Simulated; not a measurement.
# ClF5W: molecular dynamics

Purpose: to follow the molecule's vibrations and see whether its bonds hold. The start is relaxed first. Runs: 150 steps of 2 fs under a Nosé-Hoover thermostat at 1000 K; 150 steps of 1 fs under a Nosé-Hoover thermostat, set from 300 K to 900 K by a schedule.

Program: an electronic-structure code. Level of theory: RKS PBE-D4/def2-SVP. These are calculated values, not measurements.

## (1) Starting point

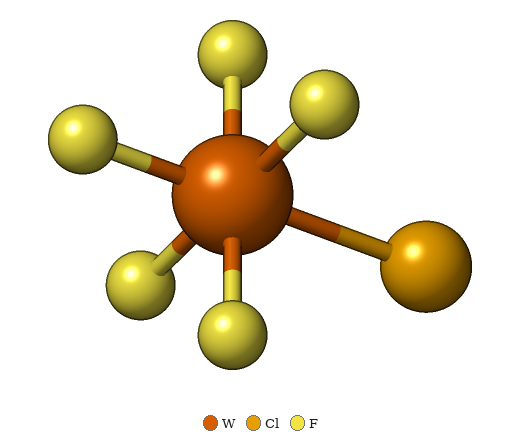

The starting structure, seen from a free direction (tungsten orange, chlorine amber, fluorine yellow).

Structure file:

```xyz
7

W     0.0000    0.0000    0.0000
Cl    0.0000    0.0000    2.3900
F     1.8500    0.0000    0.0000
F     0.0000    1.8500    0.0000
F    -1.8500    0.0000    0.0000
F     0.0000   -1.8500    0.0000
F     0.0000    0.0000   -1.8500
```

## (2) Relaxing the start

Input file input.yaml:

```yaml
crystal:
  periodic: [false, false, false]
  atoms:
    - { symbol: W, position_ang: [0.0, 0.0, 0.0] }
    - { symbol: Cl, position_ang: [0.0, 0.0, 2.39] }
    - { symbol: F, position_ang: [1.85, 0.0, 0.0] }
    - { symbol: F, position_ang: [0.0, 1.85, 0.0] }
    - { symbol: F, position_ang: [-1.85, 0.0, 0.0] }
    - { symbol: F, position_ang: [0.0, -1.85, 0.0] }
    - { symbol: F, position_ang: [0.0, 0.0, -1.85] }
basis:
  gaussian: { orbitals: def2-SVP }
hamiltonian:
  xc: pbe
  dispersion: d4
relax:
  f_tol: 0.02
  max_steps: 40
```

Run with:

```console
$ dft run input.yaml --threads 2 --pin off --max-ram 3072MiB --backend cpu --events-out ev --progress --plain --runs-dir out
```

Standard output (excerpt; [...] marks lines left out):

```text
Warning: RAYON_NUM_THREADS=2 ignored (pool sized by the plan → 2); use --threads N
[...]
Functional definition: PBE
[...]
1242 factors; their error is unknown
[...]
mean field -27909.57736438 eV, -1025.6580503501 hartree, gradient 1.6e-5 eV, S^2 0.000000; 0 other end points of the search recorded, 0 dependent functions left out
[...]
reference -27909.57743473 eV, -1025.6580529353 hartree; 38, 38 occupied and 82, 82 virtual orbitals, 1242 factors
relax step   1: F+E_penalty+E_count = -27909.77507744 eV  Δ(F+E_penalty+E_count) = +0.000e0 eV  max|allowed force component| = 1.937e0 eV/Å  Δτ_max = 0.0000 Å  (33 SCF iters, accepted)
[...]
relax step   3: F+E_penalty+E_count = -27909.86158217 eV  Δ(F+E_penalty+E_count) = -1.128e-2 eV  max|allowed force component| = 6.998e-2 eV/Å  Δτ_max = 0.0353 Å  (33 SCF iters, accepted)
[...]
relax step   4: F+E_penalty+E_count = -27909.86197012 eV  Δ(F+E_penalty+E_count) = -3.879e-4 eV  max|allowed force component| = 8.397e-3 eV/Å  Δτ_max = 0.0028 Å  (33 SCF iters, accepted)
1242 factors; their error is unknown
[...]
mean field -27909.66346022 eV, -1025.6612143136 hartree, gradient 1.2e-5 eV, S^2 0.000000; 1 other end points of the search recorded, 0 dependent functions left out
[...]
reference -27909.66353115 eV, -1025.6612169205 hartree; 38, 38 occupied and 82, 82 virtual orbitals, 1242 factors
Total energy: -27909.86204105 eV, -1025.6685120247 hartree
Atom 0 at    -0.000000    -0.000000     0.041501 Å, force    -0.000000    -0.000000     0.008397 eV/Å
Atom 1 at     0.000000     0.000000     2.333421 Å, force    -0.000000    -0.000000    -0.003093 eV/Å
Atom 2 at     1.863653    -0.000000    -0.001508 Å, force    -0.003318    -0.000000    -0.001858 eV/Å
Atom 3 at     0.000000     1.863653    -0.001508 Å, force    -0.000000    -0.003318    -0.001858 eV/Å
Atom 4 at    -1.863653    -0.000000    -0.001508 Å, force     0.003318    -0.000000    -0.001858 eV/Å
Atom 5 at    -0.000000    -1.863653    -0.001508 Å, force     0.000000     0.003318    -0.001858 eV/Å
Atom 6 at     0.000000     0.000000    -1.828890 Å, force    -0.000000    -0.000000     0.002129 eV/Å
Dipole moment:    -0.000000    -0.000000     0.156147 e Å
```

It took 16 s on 2 threads of Arm Neoverse V1, shared host; peak memory 0.17 GiB.

The steps of the relaxation:

```csv
step,energy from step 1 (eV),largest force component (eV/Å)
1,0.0000,1.9372
2,-0.0752,0.5516
3,-0.0865,0.0700
4,-0.0869,0.0084
```

Step 1 is the start.

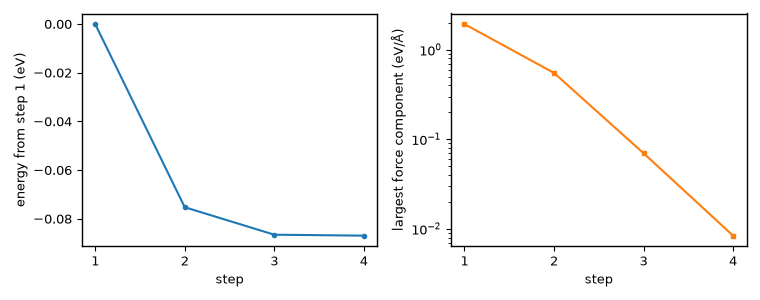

Energy and largest force along the relaxation.

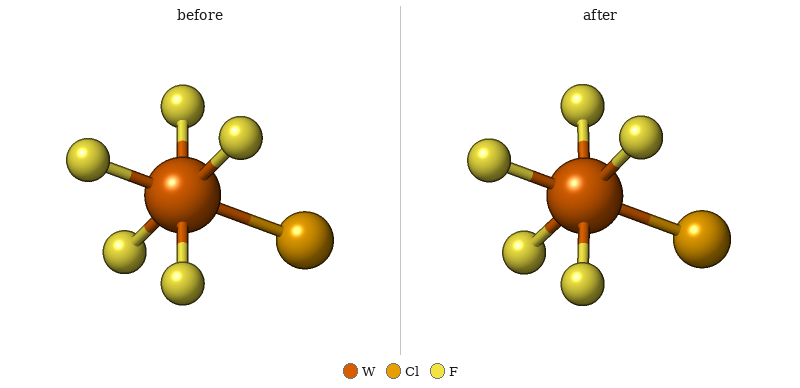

The structure before (left) and after (right), drawn at the same scale.

After: Bond lengths: W1–Cl2 2.292 Å, W1–F3 1.864 Å, W1–F4 1.864 Å, W1–F5 1.864 Å, W1–F6 1.864 Å, W1–F7 1.870 Å. Angles (14 of 15 angles, heavy atoms first): Cl2–W1–F3 91.3°, Cl2–W1–F4 91.3°, Cl2–W1–F5 91.3°, Cl2–W1–F6 91.3°, Cl2–W1–F7 180.0°, F3–W1–F4 90.0°, F3–W1–F5 177.4°, F3–W1–F6 90.0°, F3–W1–F7 88.7°, F4–W1–F5 90.0°, F4–W1–F6 177.4°, F4–W1–F7 88.7°, F5–W1–F6 90.0°, F5–W1–F7 88.7°.

## (3) Run 1

150 steps of 2 fs under a Nosé-Hoover thermostat at 1000 K, from the relaxed start.

Input file input.yaml:

```yaml
crystal:
  periodic: [false, false, false]
  atoms:
    - { symbol: W, position_ang: [0.0, 0.0, 0.041501] }
    - { symbol: Cl, position_ang: [0.0, 0.0, 2.333421] }
    - { symbol: F, position_ang: [1.863653, 0.0, -0.001508] }
    - { symbol: F, position_ang: [0.0, 1.863653, -0.001508] }
    - { symbol: F, position_ang: [-1.863653, 0.0, -0.001508] }
    - { symbol: F, position_ang: [0.0, -1.863653, -0.001508] }
    - { symbol: F, position_ang: [0.0, 0.0, -1.82889] }
basis:
  gaussian: { orbitals: def2-SVP }
hamiltonian:
  xc: pbe
  dispersion: d4
md:
  timestep: 2.0
  n_steps: 150
  ensemble: nvt_nose_hoover
  temperature: 1000.0
  initial_velocities: maxwell_boltzmann
  seed: 116433
  nose_hoover: { tau: 3.0, chain_length: 1 }
```

Run with:

```console
$ dft run input.yaml --threads 2 --pin off --max-ram 3072MiB --backend cpu --events-out ev --progress --plain --runs-dir out
```

Standard output (excerpt; [...] marks lines left out):

```text
Warning: RAYON_NUM_THREADS=2 ignored (pool sized by the plan → 2); use --threads N
[...]
[... 1 set-up line as earlier in the session ...]
[...]
1242 factors; their error is unknown
[...]
mean field -27909.66346024 eV, -1025.6612143145 hartree, gradient 2.8e-5 eV, S^2 0.000000; 0 other end points of the search recorded, 0 dependent functions left out
[...]
reference -27909.66353118 eV, -1025.6612169213 hartree; 38, 38 occupied and 82, 82 virtual orbitals, 1242 factors
md step     0: t =     0.00 fs  T =  1000.0 K  F+E_penalty+E_count = -27909.86197011 eV  E_kin = 0.646300 eV  conserved = -27909.21567012 eV  (33 SCF iters)
[...]
md step    19: t =    38.00 fs  T =   980.7 K  F+E_penalty+E_count = -27908.73434439 eV  E_kin = 0.633829 eV  conserved = -27909.20723055 eV  (32 SCF iters, 9 dispersion substeps)
[...]
md step    38: t =    76.00 fs  T =  1029.7 K  F+E_penalty+E_count = -27908.68356964 eV  E_kin = 0.665512 eV  conserved = -27909.20707525 eV  (34 SCF iters, 9 dispersion substeps)
[...]
md step    57: t =   114.00 fs  T =   835.0 K  F+E_penalty+E_count = -27909.51518882 eV  E_kin = 0.539651 eV  conserved = -27909.21312453 eV  (33 SCF iters, 9 dispersion substeps)
[...]
md step    74: t =   148.00 fs  T =  1015.7 K  F+E_penalty+E_count = -27909.52324068 eV  E_kin = 0.656420 eV  conserved = -27909.21457411 eV  (32 SCF iters, 9 dispersion substeps)
md step    75: t =   150.00 fs  T =  1011.3 K  F+E_penalty+E_count = -27909.54472596 eV  E_kin = 0.653605 eV  conserved = -27909.21489092 eV  (32 SCF iters, 9 dispersion substeps)
```

## (4) The output, continued: dynamics from the start

Output, continued (excerpt; [...] marks lines left out):

```text
md step    76: t =   152.00 fs  T =   926.0 K  F+E_penalty+E_count = -27909.51235380 eV  E_kin = 0.598502 eV  conserved = -27909.21429245 eV  (32 SCF iters, 9 dispersion substeps)
[...]
md step    94: t =   188.00 fs  T =  1162.6 K  F+E_penalty+E_count = -27908.78747136 eV  E_kin = 0.751402 eV  conserved = -27909.20873850 eV  (34 SCF iters, 9 dispersion substeps)
[...]
md step   112: t =   224.00 fs  T =  1251.4 K  F+E_penalty+E_count = -27909.29092458 eV  E_kin = 0.808809 eV  conserved = -27909.21209991 eV  (33 SCF iters, 9 dispersion substeps)
[...]
md step   130: t =   260.00 fs  T =   937.3 K  F+E_penalty+E_count = -27909.24064912 eV  E_kin = 0.605745 eV  conserved = -27909.21171253 eV  (33 SCF iters, 9 dispersion substeps)
[...]
md step   150: t =   300.00 fs  T =  1295.5 K  F+E_penalty+E_count = -27908.94544339 eV  E_kin = 0.837312 eV  conserved = -27909.21325557 eV  (35 SCF iters, 9 dispersion substeps)
Total energy: -27908.94551373 eV, -1025.6348302669 hartree
Atom 0 at     0.040418    -0.007560     0.028891 Å, force    -2.695039    -0.609712     2.748625 eV/Å
Atom 1 at    -0.037568     0.123228     2.329505 Å, force     0.484664    -1.535072     0.727377 eV/Å
Atom 2 at     1.831781     0.022924    -0.417750 Å, force     0.828846     0.148978     0.857493 eV/Å
Atom 3 at    -0.086888     1.816307     0.476164 Å, force     0.409285     0.216716    -1.922597 eV/Å
Atom 4 at    -1.871118     0.059621    -0.055345 Å, force     1.228121    -0.004432    -0.188060 eV/Å
Atom 5 at    -0.154439    -1.914676     0.056558 Å, force     0.506418     1.489103     0.499782 eV/Å
Atom 6 at    -0.040341    -0.140961    -1.765220 Å, force    -0.762294     0.294418    -2.722619 eV/Å
Dipole moment:     0.195979     0.065076    -0.009858 e Å
```

Wall time 8.6 min (2 threads of Arm Neoverse V1, shared host); peak memory 0.17 GiB.

## (5) What the atoms did

The trajectory, every 8 steps (energies from step 0):

```csv
time (fs),T (K),potential energy change (meV/atom),conserved energy change (meV/atom)
0.0,1000,0.0,0.00
16.0,1109,93.8,0.96
32.0,822,104.1,0.39
48.0,1003,156.3,1.20
64.0,994,149.1,1.17
80.0,895,149.0,1.26
96.0,904,45.1,0.12
112.0,975,58.9,0.48
128.0,816,82.4,0.71
144.0,848,74.6,0.61
160.0,1127,108.7,1.19
176.0,1094,107.8,0.62
192.0,943,189.1,1.82
208.0,811,69.4,0.09
224.0,1251,81.6,0.51
240.0,1030,42.4,-0.07
256.0,831,103.0,0.93
272.0,797,63.7,0.20
288.0,1643,152.6,1.04
300.0,1296,130.9,0.34
```

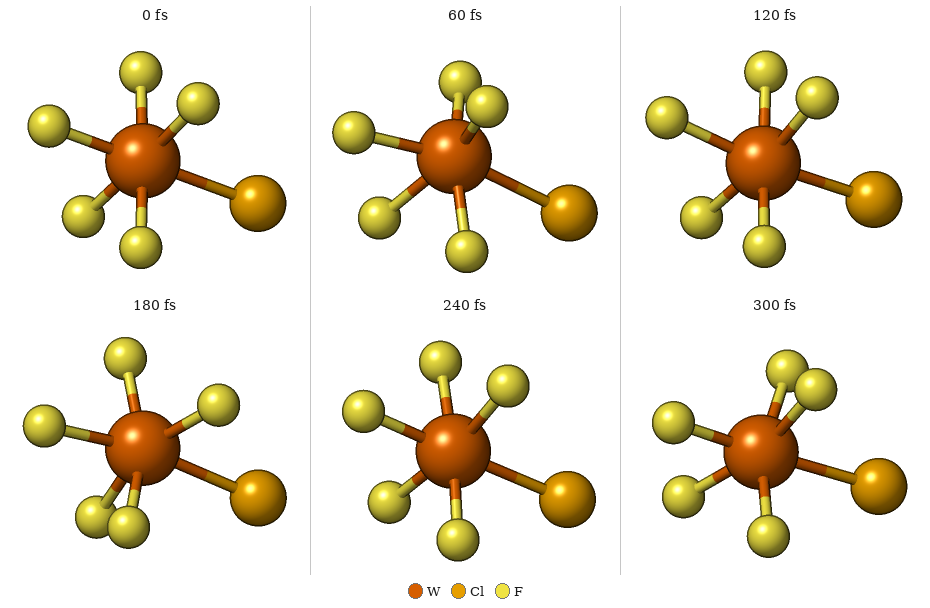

Six frames of the run, seen from a free direction. Sticks join atoms within a bonding distance in each frame.

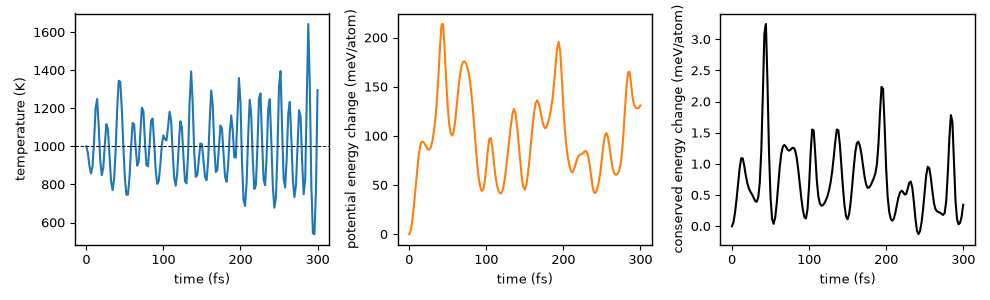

Traces against time; each panel has its own scale. The dashed line is the set temperature.

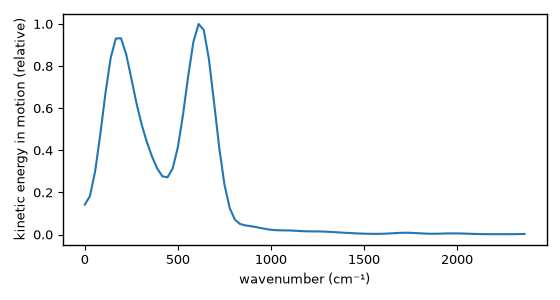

Power spectrum of the mass-weighted velocities; a run of 300 fs resolves no finer than about 220 cm⁻¹.

Maxima of the velocity power spectrum (cm⁻¹, relative height; resolution about 220 cm⁻¹): 190 (93), 610 (100).

## (6) Positions and forces

Positions (Å) and forces (eV/Å):

```xyz
7
time_fs=38.0 T=981 dE=1.1276
W    -0.027    0.036    0.024   -3.468    2.692    1.787
Cl    0.104   -0.155    2.312   -0.388    1.519    1.044
F     1.704   -0.078   -0.080    5.273   -0.168   -0.651
F     0.149    2.005    0.140   -0.625   -2.644   -0.107
F    -1.839   -0.185   -0.281   -0.803    0.328    0.316
F     0.030   -1.757    0.418   -0.192   -1.706   -1.558
F     0.025   -0.045   -1.826    0.202   -0.021   -0.831
7
time_fs=76.0 T=1030 dE=1.1784
W    -0.049    0.016    0.042    3.081   -0.425    0.334
Cl    0.121    0.052    2.422   -0.206   -0.413   -1.121
F     2.045   -0.121   -0.313   -3.815    0.436    1.228
F     0.038    1.849    0.325   -0.199    0.107   -0.679
F    -1.899   -0.115   -0.383    1.171    0.484    0.980
F    -0.028   -1.817    0.150    0.001   -0.582    0.316
F     0.091   -0.049   -1.785   -0.032    0.393   -1.056
7
time_fs=112.0 T=975 dE=0.4123
W     0.008   -0.034    0.058   -1.853   -1.336   -2.694
Cl    0.071    0.123    2.291   -0.024   -0.451    1.023
F     1.807    0.002   -0.046    2.183   -0.067   -0.178
F    -0.115    1.787    0.107    0.430    1.561   -0.233
F    -1.825    0.110   -0.081   -0.910   -0.591    0.061
F    -0.110   -1.942    0.001    0.086    1.305    0.095
F     0.030    0.148   -1.898    0.087   -0.422    1.925
7
time_fs=150.0 T=1011 dE=0.3172
W     0.016   -0.015    0.023   -1.574    0.948    0.551
Cl    0.019    0.008    2.361    0.224    0.150   -0.398
F     1.845    0.033    0.195    0.664   -0.240   -0.255
F    -0.026    1.858   -0.268   -0.034   -0.620    0.897
F    -1.838    0.005    0.303    0.242    0.192   -0.567
F    -0.160   -1.878   -0.082    0.437    0.462   -0.275
F    -0.005    0.110   -1.851    0.041   -0.892    0.047
7
time_fs=188.0 T=1163 dE=1.0745
W    -0.020    0.040    0.017    0.872    1.929    3.183
Cl    0.045   -0.080    2.348    0.024    0.082   -0.284
F     1.903   -0.107    0.279   -1.990    0.543   -0.779
F     0.097    1.965   -0.265   -0.261   -2.278    0.199
F    -1.908   -0.064    0.393    1.645    0.416   -1.059
F     0.027   -1.752   -0.267   -0.135   -2.500    1.639
F    -0.005   -0.274   -1.768   -0.154    1.808   -2.898
7
time_fs=224.0 T=1251 dE=0.5710
W    -0.032    0.027    0.059    2.838   -1.614   -2.867
Cl    0.075   -0.117    2.322   -0.253    0.497    0.306
F     1.890   -0.026    0.071   -1.300    0.301   -0.237
F     0.107    1.810   -0.214    0.030    1.771    0.126
F    -1.859    0.062    0.092   -1.026    0.013    0.043
F     0.111   -1.805    0.049   -0.330   -0.936   -0.469
F    -0.083   -0.081   -1.978    0.040   -0.032    3.098
7
time_fs=262.0 T=1172 dE=0.5391
W     0.018   -0.021    0.044   -1.574   -2.151    1.067
Cl    0.006    0.019    2.363    0.112   -0.099   -0.431
F     1.781    0.161   -0.251    2.447   -0.332   -0.122
F     0.034    1.841    0.091   -0.073    0.133    0.096
F    -1.790    0.145   -0.109   -1.548   -0.118    0.382
F    -0.073   -2.015    0.165    0.326    2.947   -0.392
F    -0.141    0.030   -1.808    0.311   -0.381   -0.600
7
time_fs=300.0 T=1296 dE=0.9165
W     0.040   -0.008    0.029   -2.695   -0.610    2.749
Cl   -0.038    0.123    2.329    0.485   -1.535    0.727
F     1.832    0.023   -0.418    0.829    0.149    0.858
F    -0.087    1.816    0.476    0.409    0.217   -1.923
F    -1.871    0.060   -0.055    1.228   -0.004   -0.188
F    -0.154   -1.915    0.057    0.506    1.489    0.500
F    -0.040   -0.141   -1.765   -0.762    0.294   -2.723
```

On run 1: Against a set 1000 K the second half averages 994 K with a spread of 213 K. A thermostat time of 3 fs is as short as the fastest vibrations or shorter, so the thermostat can drive swings of its own. The conserved energy strays from its start by at most 3.25 meV/atom, 3.5 % of the mean kinetic energy, fair for a step of 2 fs. The bonds all hold.

## (7) Run 2

150 steps of 1 fs under a Nosé-Hoover thermostat, set from 300 K to 900 K by a schedule, starting from the last frame of an earlier run, with new velocities.

Input file input.yaml:

```yaml
crystal:
  periodic: [false, false, false]
  atoms:
    - { symbol: W, position_ang: [0.040418, -0.00756, 0.028891] }
    - { symbol: Cl, position_ang: [-0.037568, 0.123228, 2.329505] }
    - { symbol: F, position_ang: [1.831781, 0.022924, -0.41775] }
    - { symbol: F, position_ang: [-0.086888, 1.816307, 0.476164] }
    - { symbol: F, position_ang: [-1.871118, 0.059621, -0.055345] }
    - { symbol: F, position_ang: [-0.154439, -1.914676, 0.056558] }
    - { symbol: F, position_ang: [-0.040341, -0.140961, -1.76522] }
basis:
  gaussian: { orbitals: def2-SVP }
hamiltonian:
  xc: pbe
  dispersion: d4
md:
  timestep: 1.0
  n_steps: 150
  ensemble: nvt_nose_hoover
  temperature: 300.0
  initial_velocities: maxwell_boltzmann
  seed: 727862
  nose_hoover: { tau: 20.0, chain_length: 1 }
  temperature_schedule:
    - { n_steps: 37, end_temperature: 300.0 }
    - { n_steps: 113, end_temperature: 900.0 }
```

Run with:

```console
$ dft run input.yaml --threads 2 --pin off --max-ram 3072MiB --backend cpu --events-out ev --progress --plain --runs-dir out
```

Standard output (excerpt; [...] marks lines left out):

```text
Warning: RAYON_NUM_THREADS=2 ignored (pool sized by the plan → 2); use --threads N
[...]
[... 1 set-up line as earlier in the session ...]
[...]
1242 factors; their error is unknown
[...]
mean field -27908.74801349 eV, -1025.6275722669 hartree, gradient 6.6e-5 eV, S^2 0.000000; 0 other end points of the search recorded, 0 dependent functions left out
[...]
reference -27908.74808375 eV, -1025.6275748488 hartree; 38, 38 occupied and 82, 82 virtual orbitals, 1242 factors
md step     0: t =     0.00 fs  T =   300.0 K (target 300.0 K)  F+E_penalty+E_count = -27908.94542026 eV  E_kin = 0.193890 eV  conserved = -27908.75153026 eV  (33 SCF iters)
[...]
md step    18: t =    18.00 fs  T =   658.3 K (target 300.0 K)  F+E_penalty+E_count = -27909.47842479 eV  E_kin = 0.425461 eV  conserved = -27908.75233188 eV  (31 SCF iters, 5 dispersion substeps)
[...]
md step    36: t =    36.00 fs  T =   238.8 K (target 300.0 K)  F+E_penalty+E_count = -27909.72336250 eV  E_kin = 0.154344 eV  conserved = -27908.75259292 eV  (32 SCF iters, 5 dispersion substeps)
[...]
md step    54: t =    54.00 fs  T =    69.3 K (target 387.6 K)  F+E_penalty+E_count = -27909.77259510 eV  E_kin = 0.044793 eV  conserved = -27908.75261894 eV  (32 SCF iters, 5 dispersion substeps)
[...]
md step    72: t =    72.00 fs  T =    81.3 K (target 483.2 K)  F+E_penalty+E_count = -27909.80683321 eV  E_kin = 0.052526 eV  conserved = -27908.75265621 eV  (31 SCF iters, 3 dispersion substeps)
md step    73: t =    73.00 fs  T =    82.1 K (target 488.5 K)  F+E_penalty+E_count = -27909.80684458 eV  E_kin = 0.053039 eV  conserved = -27908.75265117 eV  (31 SCF iters, 3 dispersion substeps)
md step    74: t =    74.00 fs  T =    83.6 K (target 493.8 K)  F+E_penalty+E_count = -27909.80708512 eV  E_kin = 0.054011 eV  conserved = -27908.75264708 eV  (31 SCF iters, 3 dispersion substeps)
```

## (8) The output, continued: dynamics from the last frame of an earlier run

Output, continued (excerpt; [...] marks lines left out):

```text
md step    75: t =    75.00 fs  T =    85.9 K (target 499.1 K)  F+E_penalty+E_count = -27909.80761861 eV  E_kin = 0.055519 eV  conserved = -27908.75264414 eV  (31 SCF iters, 3 dispersion substeps)
[...]
md step    94: t =    94.00 fs  T =   322.6 K (target 600.0 K)  F+E_penalty+E_count = -27909.82476746 eV  E_kin = 0.208470 eV  conserved = -27908.75266057 eV  (31 SCF iters, 5 dispersion substeps)
[...]
md step   113: t =   113.00 fs  T =  1254.7 K (target 700.9 K)  F+E_penalty+E_count = -27909.64241189 eV  E_kin = 0.810881 eV  conserved = -27908.75257727 eV  (33 SCF iters, 5 dispersion substeps)
[...]
md step   132: t =   132.00 fs  T =  1134.6 K (target 801.8 K)  F+E_penalty+E_count = -27908.91169858 eV  E_kin = 0.733281 eV  conserved = -27908.75202922 eV  (32 SCF iters, 5 dispersion substeps)
[...]
md step   150: t =   150.00 fs  T =  1069.3 K (target 897.3 K)  F+E_penalty+E_count = -27908.98376918 eV  E_kin = 0.691067 eV  conserved = -27908.75236458 eV  (33 SCF iters, 5 dispersion substeps)
Total energy: -27908.98383923 eV, -1025.6362387031 hartree
Atom 0 at    -0.033413    -0.037415     0.015065 Å, force    -0.501841     0.230207     1.635867 eV/Å
Atom 1 at     0.239168     0.145078     2.400619 Å, force    -0.985337    -0.257987    -0.291826 eV/Å
Atom 2 at     1.770418     0.007303     0.439580 Å, force     0.671898    -0.367857    -1.515274 eV/Å
Atom 3 at    -0.159507     1.783598    -0.322394 Å, force    -0.206326     0.161325     0.555329 eV/Å
Atom 4 at    -1.847585     0.051952     0.518751 Å, force     0.722756    -0.312866    -0.676117 eV/Å
Atom 5 at    -0.257088    -1.828064    -0.548356 Å, force    -0.042983     0.604453     1.094074 eV/Å
Atom 6 at     0.370811     0.076550    -1.792078 Å, force     0.341834    -0.057274    -0.802052 eV/Å
Dipole moment:    -0.032337    -0.074102    -0.084214 e Å
```

It took 8.1 min on 2 threads of Arm Neoverse V1, shared host; peak memory 0.17 GiB.

(Continued in part 2 of 2.)
